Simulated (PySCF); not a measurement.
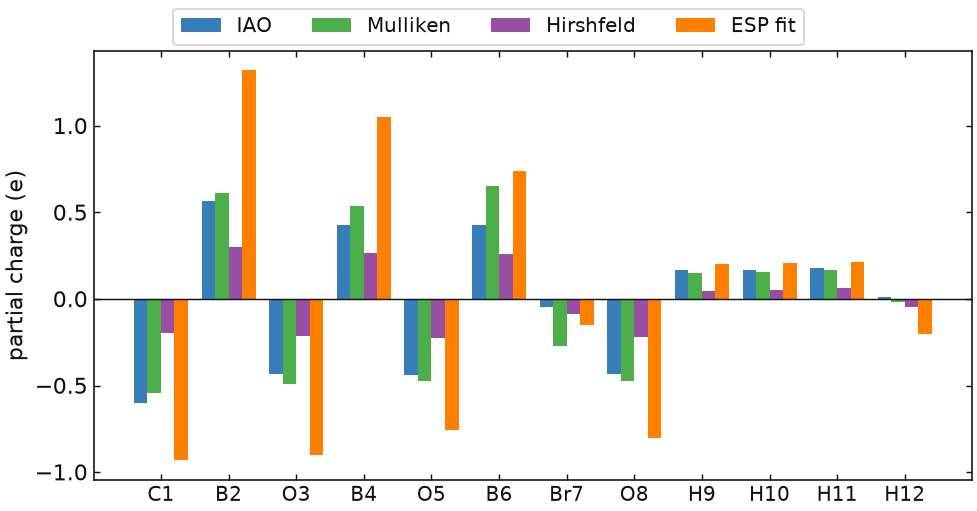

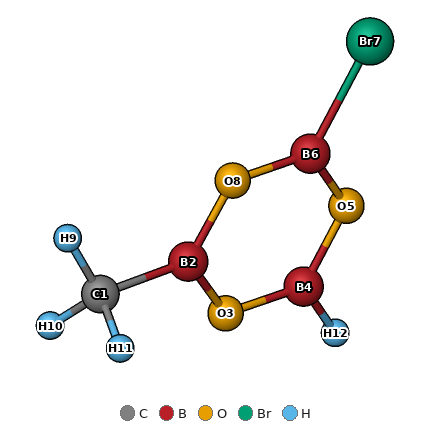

Atomic charges of CH₄B₃BrO₃, SMILES CB1OBOB(Br)O1 by 4 schemes, PBE0/pcSseg-1 (IEF-PCM acetone) with PySCF 2.14.0, at a PBE0-D3(BJ)/def2-SVP geometry (no frequency check).

Which atom is the most negative in each scheme?

Answer. IAO: C1 (−0.60 e); Mulliken: C1 (−0.54 e); Hirshfeld: O5 (−0.22 e), O8 (−0.22 e) and O3 (−0.22 e); ESP fit: C1 (−0.93 e).

Which scheme gives the smallest charges overall?

Answer. Hirshfeld: mean absolute charge Hirshfeld 0.16, IAO 0.32, Mulliken 0.38, ESP fit 0.62 e.

Run time: the PBE0/pcSseg-1 NMR shielding run behind this (12 atoms in its input) needed 24 s on one thread of Intel Xeon Platinum 8488C, with a peak memory of 0.89 GiB. The host was shared with other jobs, which can slow a run.
